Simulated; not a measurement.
# Pt/LiF/Pt, plane by plane

A film of LiF between Pt on both sides, with empty space beyond the electrodes. The atoms were relaxed with PBE.

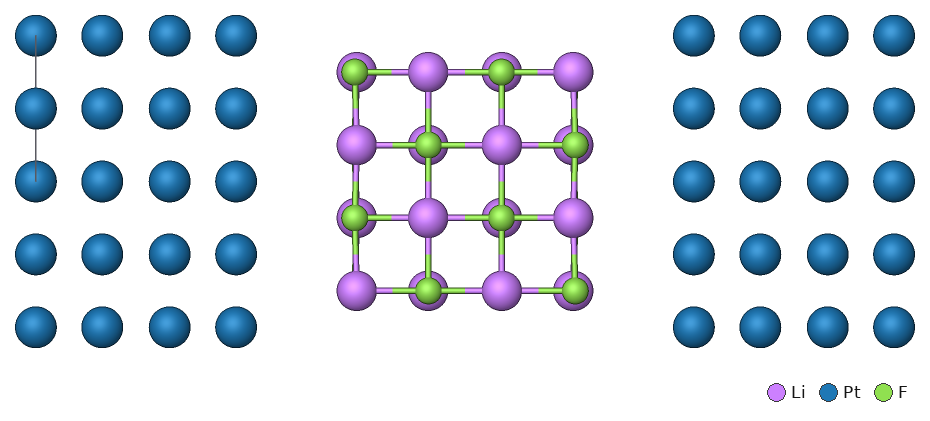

LiF has the rock-salt structure here. Left to right the picture shows four planes of Pt, four planes that hold Li and F, and four planes of Pt. From its first to its last plane the LiF film measures 6.10 Å. On both sides the electrode's nearest plane stands 3.34 Å away. To share one net in the plane, the materials are stretched (+) or compressed (−) along the interface: Pt by +2.5 %.

```
plane         atoms  distance to the next (Å)
    1          2 Pt                      1.85
    2          2 Pt                      1.88
    3          2 Pt                      1.86
    4          2 Pt                      3.34
    5  2 F and 2 Li                      2.03
    6  2 F and 2 Li                      2.05
    7  2 F and 2 Li                      2.03
    8  2 F and 2 Li                      3.34
    9          2 Pt                      1.86
   10          2 Pt                      1.88
   11          2 Pt                      1.85
   12          2 Pt
```

Run time: 13 s on 1 × NVIDIA GB200 (shared by up to 2 runs) with 8 threads of Arm Neoverse V2, shared host (relaxation of atoms, PBE, LiPt2F, 32 atoms, k-mesh 6×6×1, cutoff 420 eV).
